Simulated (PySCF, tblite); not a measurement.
# C₆H₁₀BClO: geometry, infrared bands and NMR shifts

Aim: predict the infrared bands and NMR shifts of C₆H₁₀BClO (`C=CCB/C(=C/Cl)OC`).

Programs: tblite 0.8.0 and PySCF 2.14.0, with density-fitted response routines of our own. Each step states its level of theory. These are calculated values for one molecule in the gas phase, unless marked as measured. Atoms count from 0, in the outputs and in this text.

### Step 1. Starting geometry

19 atoms, charge 0, multiplicity 1; geometry from: force field or distance geometry start.

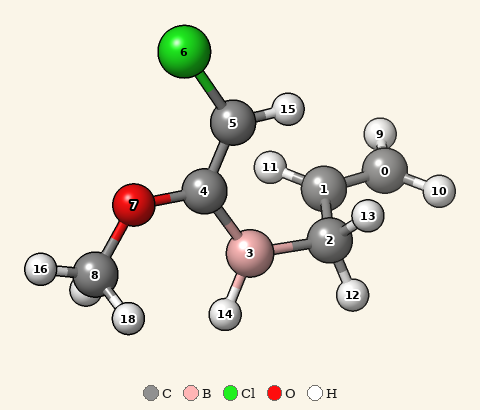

The starting geometry (carbon grey, boron pink, chlorine green, oxygen red, hydrogen white), atoms numbered.

### Step 2. Optimising the geometry with GFN2-xTB

Job settings and geometry (Å):

```
{"job": {"kind": "relax", "xc": "GFN2-xTB", "basis": "xTB"}, "charge": 0, "multiplicity": 1}
C      2.982900     1.756900    -0.336300
C      1.969800     0.880500    -0.303000
C      1.092900     0.777300     0.918200
B     -0.047100    -0.328100     0.719900
C     -1.244300    -0.202800    -0.302500
C     -1.376900     0.903600    -1.053700
Cl    -2.682200     1.082800    -2.210900
O     -2.183200    -1.221500    -0.470500
C     -2.176900    -2.461900     0.240100
H      3.605300     1.819300    -1.208700
H      3.162700     2.424500     0.498700
H      1.812000     0.224600    -1.150400
H      1.695200     0.510900     1.808100
H      0.604800     1.760300     1.110800
H      0.023200    -1.288600     1.411900
H     -0.680500     1.730800    -0.953500
H     -3.037300    -3.074300    -0.094900
H     -1.242600    -3.018100     0.035000
H     -2.287800    -2.266900     1.334100
```

The run is started by

```bash
$ OMP_NUM_THREADS=1 python probes_run.py task.json out
```

This one command runs all jobs of the session in turn.

What it wrote:

```text
step      E/eV     max force
  0    -753.91857    1.544
  1    -754.00030    1.300
  2    -754.06512    0.832
  3    -754.10617    0.342
  4    -754.11591    0.251
  5    -754.12245    0.179
  6    -754.12832    0.167
  7    -754.13205    0.122
  8    -754.13386    0.092
  9    -754.13512    0.089
 10    -754.13647    0.100
 11    -754.13799    0.105
 12    -754.13944    0.104
 13    -754.14065    0.089
 14    -754.14165    0.079
 15    -754.14244    0.067
 16    -754.14300    0.065
 17    -754.14342    0.060
 18    -754.14381    0.056
 19    -754.14424    0.053
 20    -754.14470    0.052
 21    -754.14513    0.053
 22    -754.14550    0.058
 23    -754.14586    0.058
 24    -754.14626    0.051
 25    -754.14666    0.052
 26    -754.14702    0.041
 27    -754.14735    0.052
 28    -754.14767    0.045
 29    -754.14795    0.035
 30    -754.14817    0.032
 31    -754.14834    0.027
 32    -754.14851    0.029
 33    -754.14872    0.034
 34    -754.14893    0.038
 35    -754.14911    0.028
 36    -754.14927    0.034
 37    -754.14946    0.040
 38    -754.14971    0.046
 39    -754.14999    0.051
 40    -754.15023    0.040
 41    -754.15043    0.030
 42    -754.15064    0.037
 43    -754.15088    0.047
 44    -754.15112    0.041
 45    -754.15131    0.029
 46    -754.15148    0.038
 47    -754.15171    0.044
 48    -754.15201    0.051
 49    -754.15234    0.049
 50    -754.15263    0.037
 51    -754.15288    0.033
 52    -754.15316    0.042
 53    -754.15347    0.037
 54    -754.15374    0.035
 55    -754.15395    0.036
 56    -754.15415    0.036
 57    -754.15440    0.039
 58    -754.15472    0.036
 59    -754.15500    0.036
 60    -754.15522    0.035
 61    -754.15541    0.035
 62    -754.15570    0.047
 63    -754.15617    0.061
 64    -754.15674    0.083
 65    -754.15730    0.069
 66    -754.15793    0.057
 67    -754.15850    0.058
 68    -754.15909    0.061
 69    -754.16010    0.063
 70    -754.16097    0.053
 71    -754.16171    0.059
 72    -754.16233    0.062
 73    -754.16260    0.070
 74    -754.16299    0.049
 75    -754.16323    0.035
 76    -754.16344    0.028
 77    -754.16356    0.025
 78    -754.16374    0.028
 79    -754.16389    0.026
 80    -754.16404    0.023
 81    -754.16420    0.026
 82    -754.16440    0.029
 83    -754.16466    0.033
 84    -754.16491    0.033
 85    -754.16513    0.029
 86    -754.16533    0.037
 87    -754.16552    0.039
 88    -754.16575    0.035
 89    -754.16600    0.031
 90    -754.16625    0.030
 91    -754.16646    0.041
 92    -754.16665    0.048
 93    -754.16688    0.051
 94    -754.16720    0.050
 95    -754.16772    0.049
 96    -754.16829    0.053
 97    -754.16875    0.050
 98    -754.16910    0.037
 99    -754.16932    0.039
100    -754.16948    0.030
101    -754.16962    0.029
102    -754.16981    0.025
103    -754.16994    0.029
104    -754.17018    0.035
105    -754.17046    0.042
106    -754.17085    0.052
107    -754.17132    0.062
108    -754.17190    0.077
109    -754.17259    0.087
110    -754.17345    0.077
111    -754.17444    0.083
112    -754.17542    0.083
113    -754.17615    0.084
114    -754.17556    0.183
115    -754.17724    0.062
116    -754.17764    0.038
117    -754.17803    0.037
118    -754.17844    0.039
119    -754.17865    0.040
120    -754.17916    0.045
121    -754.17981    0.049
122    -754.18041    0.065
123    -754.18098    0.063
124    -754.18153    0.070
125    -754.18252    0.079
126    -754.18365    0.067
127    -754.18499    0.058
128    -754.18538    0.064
129    -754.18616    0.055
130    -754.18713    0.060
131    -754.18781    0.082
132    -754.18868    0.063
133    -754.18953    0.069
134    -754.19015    0.051
135    -754.19077    0.062
136    -754.19129    0.065
137    -754.19200    0.066
138    -754.19331    0.080
139    -754.19517    0.108
140    -754.19730    0.178
141    -754.19951    0.120
142    -754.20138    0.200
143    -754.20417    0.128
144    -754.20641    0.112
145    -754.20972    0.274
146    -754.21208    0.124
147    -754.21399    0.087
148    -754.21595    0.137
149    -754.21748    0.133
150    -754.22014    0.098
151    -754.22193    0.218
152    -754.22540    0.120
153    -754.22831    0.159
154    -754.23111    0.161
155    -754.23234    0.142
156    -754.23314    0.176
157    -754.23384    0.171
158    -754.23469    0.175
159    -754.23546    0.053
160    -754.23585    0.044
161    -754.23622    0.037
162    -754.23640    0.037
163    -754.23654    0.041
164    -754.23680    0.062
165    -754.23710    0.069
166    -754.23746    0.060
167    -754.23781    0.042
168    -754.23820    0.050
169    -754.23862    0.075
170    -754.23912    0.098
171    -754.23974    0.086
172    -754.24044    0.060
173    -754.24119    0.068
174    -754.24189    0.070
175    -754.24251    0.062
176    -754.24325    0.063
177    -754.24424    0.092
178    -754.24535    0.086
179    -754.24615    0.117
180    -754.24722    0.055
181    -754.24779    0.038
182    -754.24819    0.048
183    -754.24852    0.047
184    -754.24881    0.031
185    -754.24905    0.039
186    -754.24929    0.048
187    -754.24960    0.056
188    -754.25010    0.072
189    -754.25080    0.075
190    -754.25161    0.064
191    -754.25233    0.053
192    -754.25285    0.052
193    -754.25316    0.046
194    -754.25341    0.044
195    -754.25360    0.024
196    -754.25369    0.029
197    -754.25376    0.018
198    -754.25380    0.019
199    -754.25383    0.019
200    -754.25387    0.016
201    -754.25390    0.016
202    -754.25395    0.018
203    -754.25401    0.020
204    -754.25408    0.027
205    -754.25419    0.031
206    -754.25434    0.033
207    -754.25457    0.036
208    -754.25487    0.046
209    -754.25523    0.054
210    -754.25565    0.044
211    -754.25607    0.048
212    -754.25642    0.051
213    -754.25678    0.059
214    -754.25719    0.043
215    -754.25742    0.042
216    -754.25759    0.022
217    -754.25768    0.017
218    -754.25773    0.015
219    -754.25776    0.010
220    -754.25777    0.007
```

Along the way: (not every step is listed)

| step | energy from step 0 (eV) | largest force (eV/Å) |
| --- | --- | --- |
| 0 | 0.0000 | 1.5444 |
| 1 | -0.0817 | 1.3003 |
| 2 | -0.1465 | 0.8324 |
| 3 | -0.1876 | 0.3421 |
| 4 | -0.1973 | 0.2510 |
| 5 | -0.2039 | 0.1787 |
| 6 | -0.2097 | 0.1669 |
| 7 | -0.2135 | 0.1222 |
| 8 | -0.2153 | 0.0917 |
| 28 | -0.2291 | 0.0450 |
| 48 | -0.2334 | 0.0512 |
| 68 | -0.2405 | 0.0614 |
| 88 | -0.2472 | 0.0352 |
| 108 | -0.2533 | 0.0774 |
| 128 | -0.2668 | 0.0639 |
| 148 | -0.2974 | 0.1366 |
| 168 | -0.3196 | 0.0496 |
| 188 | -0.3315 | 0.0715 |
| 208 | -0.3363 | 0.0456 |
| 215 | -0.3388 | 0.0417 |
| 216 | -0.3390 | 0.0222 |
| 217 | -0.3391 | 0.0175 |
| 218 | -0.3392 | 0.0154 |
| 219 | -0.3392 | 0.0100 |
| 220 | -0.3392 | 0.0073 |

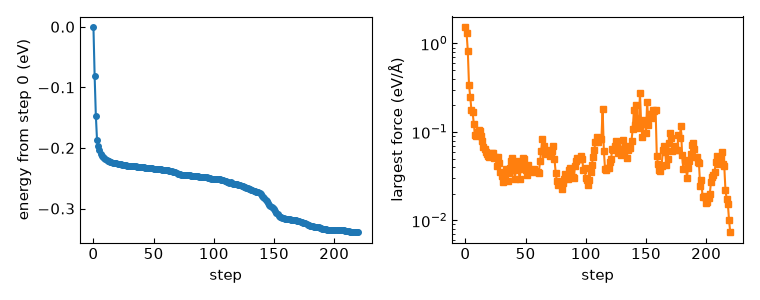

Energy and force, step by step.

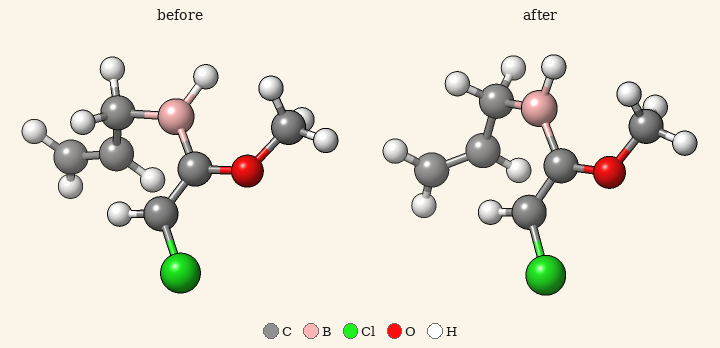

The geometry before (left) and after (right).

Distances of close pairs at the start and the end, largest changes first:

| bond | before (Å) | after (Å) | change (Å) |
| --- | --- | --- | --- |
| C5–Cl6 | 1.754 | 1.711 | -0.042 |
| B3–C4 | 1.579 | 1.549 | -0.030 |
| O7–C8 | 1.430 | 1.404 | -0.025 |
| C4–O7 | 1.396 | 1.373 | -0.023 |
| C8–H18 | 1.117 | 1.094 | -0.022 |
| C2–B3 | 1.600 | 1.581 | -0.020 |
| C2–H13 | 1.114 | 1.096 | -0.019 |
| C0–C1 | 1.340 | 1.321 | -0.019 |

The next job starts from the end point, and lists it.

### Step 3. Vibrational analysis with GFN2-xTB

Job settings and geometry (Å):

```
{"job": {"kind": "ir", "xc": "GFN2-xTB", "basis": "xTB"}, "charge": 0, "multiplicity": 1}
C      2.375823     2.074463    -0.471830
C      1.941541     0.841520    -0.279645
C      1.295549     0.353464     0.975770
B     -0.138762    -0.306867     0.906646
C     -1.065146    -0.273304    -0.334677
C     -0.965325     0.743195    -1.216096
Cl    -2.080037     0.974247    -2.494024
O     -2.095444    -1.153780    -0.552251
C     -2.208039    -2.276068     0.284401
H      2.845942     2.379860    -1.391046
H      2.274798     2.836261     0.285077
H      2.060475     0.098771    -1.058046
H      1.966646    -0.387681     1.427509
H      1.257476     1.173076     1.701688
H     -0.516910    -0.825424     1.888405
H     -0.196388     1.491102    -1.148972
H     -2.943452    -2.925739    -0.189240
H     -1.255714    -2.807418     0.376483
H     -2.562835    -2.000427     1.282384
```

What it wrote:

```text
mode    cm-1     km/mol
  1      37.4      0.26
  2      66.5      0.97
  3      91.7      1.69
  4     108.2      4.70
  5     119.1      0.34
  6     141.4      1.50
  7     198.9      2.33
  8     217.0      0.42
  9     246.4      1.40
 10     311.6      2.27
 11     393.3      1.45
 12     471.3      2.64
 13     501.7      8.18
 14     550.3     13.56
 15     603.9      4.96
 16     685.9     14.41
 17     730.8     10.88
 18     755.6     12.78
 19     780.9    117.27
 20     825.0     19.05
 21     889.1     26.77
 22     896.8      0.80
 23     977.4     10.38
 24    1024.3      6.46
 25    1045.3     36.76
 26    1083.1      6.92
 27    1119.5    101.57
 28    1130.7     81.71
 29    1161.3     62.21
 30    1178.6     18.68
 31    1188.4     22.09
 32    1251.1     20.53
 33    1279.5    286.30
 34    1298.9     21.86
 35    1404.2      3.79
 36    1414.7     15.13
 37    1440.6     17.82
 38    1467.2      8.00
 39    1483.5      8.98
 40    1555.1    173.81
 41    1712.5     18.08
 42    2620.7    139.23
 43    2910.8     23.28
 44    2934.3     40.02
 45    2944.8     20.22
 46    2949.4     49.82
 47    3018.5     16.41
 48    3054.2     33.72
 49    3092.0     29.94
 50    3121.5      3.98
 51    3122.5     49.11
```

Hardware: 1 thread of Arm Neoverse V2, shared host.

The strongest bands and the atoms that carry them (share of the mass-weighted mode):

| cm⁻¹ | km/mol | atoms |
| --- | --- | --- |
| 781 | 117.3 | B3 22 %, H14 18 %, C2 16 %, C5 12 % |
| 1120 | 101.6 | O7 26 %, C8 21 %, H17 17 %, H18 15 % |
| 1131 | 81.7 | H18 27 %, O7 22 %, C8 20 %, H17 13 % |
| 1161 | 62.2 | H16 29 %, C8 19 %, H17 16 %, O7 14 % |
| 1280 | 286.3 | C4 42 %, B3 19 %, O7 12 % |
| 1555 | 173.8 | C4 55 %, C5 42 % |
| 2621 | 139.2 | H14 92 % |
| 2949 | 49.8 | H17 56 %, H18 40 % |

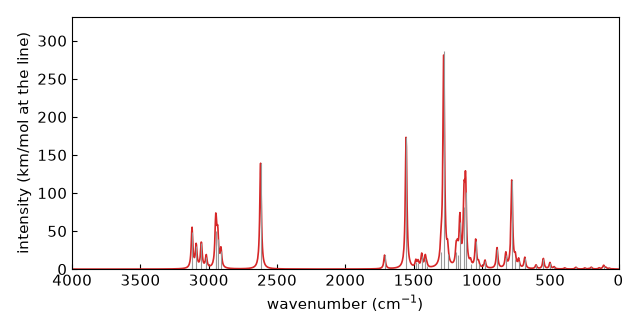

The infrared spectrum from these modes, unscaled. Lines are broadened to a width of 14 cm⁻¹ (Lorentzian).

### Step 4. Shielding tensors: PBE0/pcSseg-1

The job, as its differences from that of step 3:

```diff
@@ -1,2 +1,2 @@
-{"job": {"kind": "ir", "xc": "GFN2-xTB", "basis": "xTB"}, "charge": 0, "multiplicity": 1}
+{"job": {"kind": "nmr", "xc": "PBE0", "basis": "pcSseg-1"}, "charge": 0, "multiplicity": 1}
 C      2.375823     2.074463    -0.471830
```

With the program's defaults for keys left out, this is: GIAO PBE0/pcSseg-1 NMR shielding, non-relativistic, gas phase.

What it wrote:

```text
coarse grid: 16512 points
cycle   1  E = -794.1128774179  dE =  1.117e+00  |g| = 5.724e-01  |ddm| = 3.900e+00
cycle   2  E = -794.0407731282  dE =  7.210e-02  |g| = 8.404e-01  |ddm| = 1.260e+00
cycle   3  E = -794.1796299592  dE = -1.389e-01  |g| = 1.625e-01  |ddm| = 8.520e-01
cycle   4  E = -794.1850990932  dE = -5.469e-03  |g| = 4.939e-02  |ddm| = 1.712e-01
cycle   5  E = -794.1856290255  dE = -5.299e-04  |g| = 2.084e-02  |ddm| = 5.949e-02
cycle   6  E = -794.1857336913  dE = -1.047e-04  |g| = 5.345e-03  |ddm| = 2.032e-02
cycle   7  E = -794.1857403973  dE = -6.706e-06  |g| = 9.885e-04  |ddm| = 5.490e-03
final grid: 155136 points
cycle   8  E = -794.2482098967  dE = -4.986e-05  |g| = 1.260e-02  |ddm| = 3.404e-02
cycle   9  E = -794.2481780987  dE =  3.180e-05  |g| = 1.815e-02  |ddm| = 2.172e-02
cycle  10  E = -794.2482413624  dE = -6.326e-05  |g| = 2.531e-03  |ddm| = 1.455e-02
cycle  11  E = -794.2482427528  dE = -1.390e-06  |g| = 4.647e-04  |ddm| = 2.467e-03
cycle  12  E = -794.2482427950  dE = -4.218e-08  |g| = 2.181e-04  |ddm| = 5.716e-04
cycle  13  E = -794.2482428072  dE = -1.214e-08  |g| = 4.474e-05  |ddm| = 2.213e-04
cycle  14  E = -794.2482428076  dE = -4.670e-10  |g| = 1.559e-05  |ddm| = 5.545e-05
converged SCF energy = -794.2482428076

GIAO shielding tensors (ppm)
atom      isotropic    diamagn.    paramagn.     s11        s22        s33       span
  0 C       65.489     253.303    -187.814    -45.403     85.412    156.457    201.860
  1 C       37.480     258.010    -220.530    -88.057     37.502    162.995    251.052
  2 C      147.653     252.108    -104.455    123.260    154.346    165.352     42.092
  3 B       34.268     194.578    -160.310    -28.598      4.441    126.960    155.559
  4 C       12.668     257.067    -244.399    -72.963      6.201    104.765    177.729
  5 C       46.673     256.265    -209.592    -35.641     49.176    126.484    162.124
  6 Cl     739.662    1146.432    -406.770    503.242    822.949    892.796    389.553
  7 O      223.910     392.250    -168.340    102.452    272.235    297.042    194.590
  8 C      126.816     244.086    -117.270    100.372    104.473    175.602     75.230
  9 H       26.390      29.204      -2.814     23.026     25.847     30.298      7.272
 10 H       26.426      31.014      -4.588     22.801     26.205     30.272      7.471
 11 H       25.400      33.386      -7.986     22.456     25.728     28.016      5.560
 12 H       28.926      30.430      -1.504     24.824     27.620     34.335      9.511
 13 H       29.300      31.963      -2.663     26.051     29.235     32.615      6.564
 14 H       24.683      32.345      -7.662     19.143     25.710     29.196     10.053
 15 H       24.521      33.438      -8.917     17.963     22.624     32.977     15.014
 16 H       27.515      27.046       0.469     23.412     25.951     33.181      9.768
 17 H       28.285      29.843      -1.558     25.250     25.802     33.802      8.553
 18 H       27.467      28.604      -1.137     23.918     24.973     33.509      9.591
```

Wall time 62 s (1 thread of Arm Neoverse V2, shared host); peak memory 0.99 GiB.

The references, computed at this level on geometries of the same kind, shield at (ppm): ¹H TMS 31.72, ¹³C TMS 186.9, ¹⁷O H2O 336.1, ¹¹B BF3·OEt2 100.1, ³⁵Cl HCl 950. Their shielding less the atom's gives the shift. The references are single molecules in the gas phase, so shifts against H2O, NH3, PH3, H3PO4 or CFCl3 are not on the usual liquid scales and can be off by tens of ppm. Atoms listed in one row are averaged.

| atoms | environment | σ (ppm) | δ (ppm) | δ scaled to CDCl3 |
| --- | --- | --- | --- | --- |
| C4 | alkene carbon bearing oxygen | 12.7 | 174.3 | 168.2 |
| C1 | alkene CH | 37.5 | 149.4 | 143.9 |
| C5 | β carbon of an enol-ether or enamine type C=C | 46.7 | 140.3 | 135.0 |
| C0 | terminal =CH2 carbon | 65.5 | 121.4 | 116.6 |
| C8 | methyl carbon bonded to O | 126.8 | 60.1 | 56.8 |
| C2 | allylic sp3 CH2 bonded to B | 147.7 | 39.3 | 36.4 |
| H15 | hydrogen on a β carbon of an enol-ether or enamine type C=C | 24.52 | 7.20 | 6.89 |
| H14 | hydrogen on a boron bonded to 2 C | 24.68 | 7.03 | – |
| H11 | hydrogen on an alkene CH | 25.40 | 6.32 | 6.06 |
| H9 | hydrogen on a terminal =CH2 carbon | 26.39 | 5.33 | 5.13 |
| H10 | hydrogen on a terminal =CH2 carbon | 26.43 | 5.29 | 5.09 |
| H16, H17, H18 | hydrogen on a methyl carbon bonded to O | 27.76 | 3.96 | 3.84 |
| H12, H13 | hydrogen on an allylic sp3 CH2 bonded to B | 29.11 | 2.60 | 2.56 |
| B3 | boron bonded to 2 C, H | 34.3 | 65.8 | – |
| Cl6 | chlorine bonded to C | 740 | 210 | – |
| O7 | ether oxygen | 223.9 | 112.2 | – |

The scaled column applies a straight-line fit of computed shieldings to shifts measured in CDCl3, with any fitted terms for Cl, Br or S neighbours (root-mean-square error 0.16 ppm for H, 1.9 ppm for C).

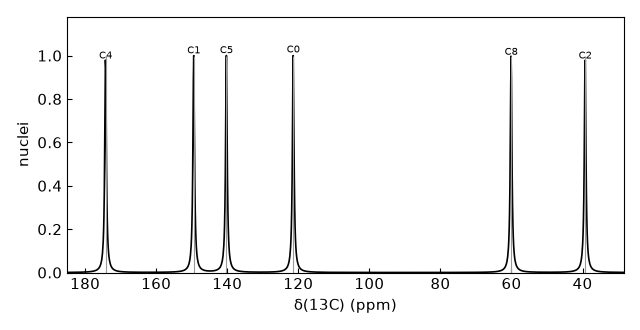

¹³C lines at the computed shifts, without couplings. Lines are broadened to a width of 0.54 ppm (Lorentzian).

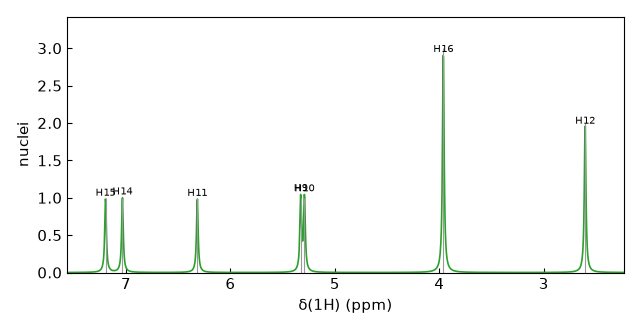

¹H lines at the computed shifts, without couplings. Lines are broadened to a width of 0.02 ppm (Lorentzian).

The run also stored atomic charges by several schemes (e):

| atoms | Mulliken | IAO | Hirshfeld | ESP fit |
| --- | --- | --- | --- | --- |
| C0 | -0.15 | -0.34 | -0.11 | -0.59 |
| C1 | -0.28 | -0.12 | -0.03 | 0.09 |
| C2 | -0.39 | -0.40 | -0.14 | -0.44 |
| B3 | 0.33 | 0.10 | 0.15 | 0.25 |
| C4 | 0.06 | 0.06 | -0.02 | 0.33 |
| C5 | -0.18 | -0.17 | -0.04 | -0.46 |
| Cl6 | -0.05 | 0.01 | -0.02 | -0.01 |
| O7 | -0.48 | -0.33 | -0.12 | -0.27 |
| C8 | -0.04 | -0.20 | -0.03 | -0.23 |

Hirshfeld charges:

C0 -0.11; C1 -0.03; C2 -0.14; B3 0.15; C4 -0.02; C5 -0.04; Cl6 -0.02; O7 -0.12; C8 -0.03; H9 0.04; H10 0.04; H11 0.04; H12 0.05; H13 0.05; H14 -0.06; H15 0.04; H16 0.05; H17 0.04; H18 0.04

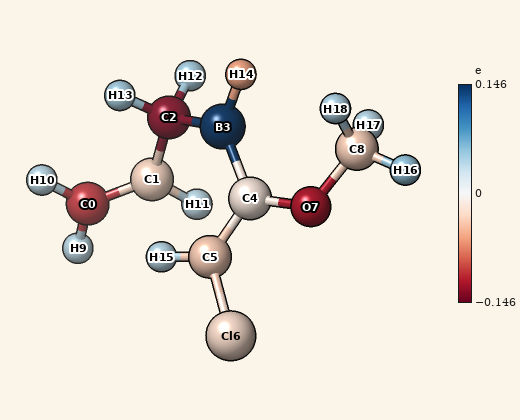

Hirshfeld charges, as colours on the atoms.

Mayer bond orders: C0–C1 1.98, C1–C2 1.03, C2–B3 0.99, B3–C4 1.01, C4–C5 1.64, C5–Cl6 1.09, C4–O7 1.01, O7–C8 0.90.

Orbitals, density, ELF and potential are computed afterwards from the orbital file.

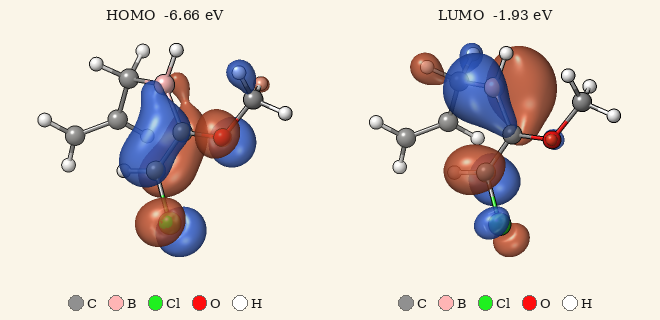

PBE0/pcSseg-1 orbitals near the gap, drawn at the value that encloses 70 % of each; the two colours are the two signs.

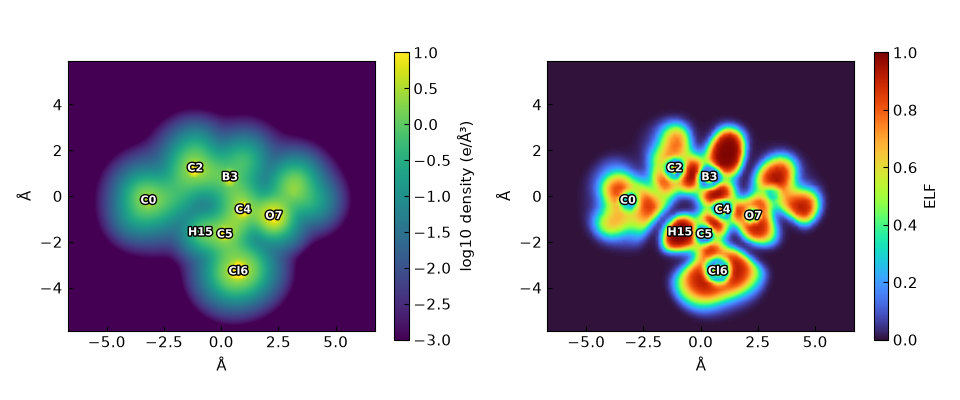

Density (left) and ELF (right) in a plane through or near 8 of the atoms.

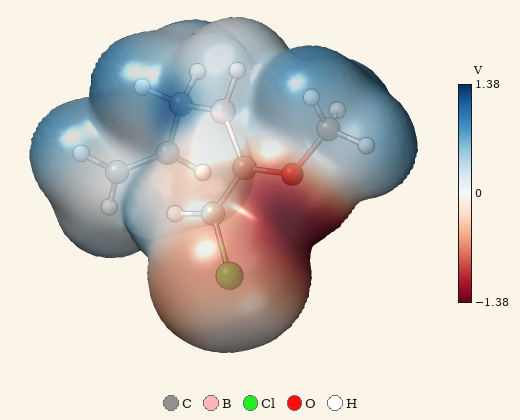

The potential that a unit positive charge feels on the 0.002 e/bohr³ surface, from -1.38 V near O7 to 1.03 V near B3.

### Step 5. Outcome

| quantity | value |
| --- | --- |
| strongest single infrared mode (GFN2-xTB) | 1280 cm⁻¹, 286 km/mol |
| zero-point energy (GFN2-xTB) | 90.9 kcal/mol |
| ¹³C shifts against TMS (PBE0/pcSseg-1) | 174.3, 149.4, 140.3, 121.4, 60.1, 39.3 ppm |
| ¹H shifts against TMS (PBE0/pcSseg-1, means over atoms taken as alike) | 7.20, 7.03, 6.32, 5.33, 5.29, 3.96, 2.60 ppm |
| ¹¹B shifts against BF3·OEt2 (PBE0/pcSseg-1) | 65.8 ppm |
| ³⁵Cl shifts against HCl (PBE0/pcSseg-1) | 210 ppm |
| ¹⁷O shifts against H2O (PBE0/pcSseg-1) | 112.2 ppm |
| surface potential, least and greatest | -1.38 V and 1.03 V |

Relaxing lowered the energy by 0.339 eV in 220 steps; the close pair that moved most is C5–Cl6, from 1.754 to 1.711 Å. All 51 modes are real, so the xTB geometry is a minimum. The strongest single mode, at 1280 cm⁻¹, is carried by C4, B3, O7. GFN2-xTB is a fitted tight-binding method: band positions and strengths are rough. Its intensities can rank the bands wrongly. The most deshielded hydrogen is H15 (hydrogen on a β carbon of an enol-ether or enamine type C=C), at 7.20 ppm: olefinic region. At PBE0/pcSseg-1: Shielding is most anisotropic at Cl6 (span 390 ppm, paramagnetic term -407 ppm). By nearest atom (PBE0/pcSseg-1), the HOMO sits on O7 25 %; C5 22 % and the LUMO on B3 39 %; C5 21 %.
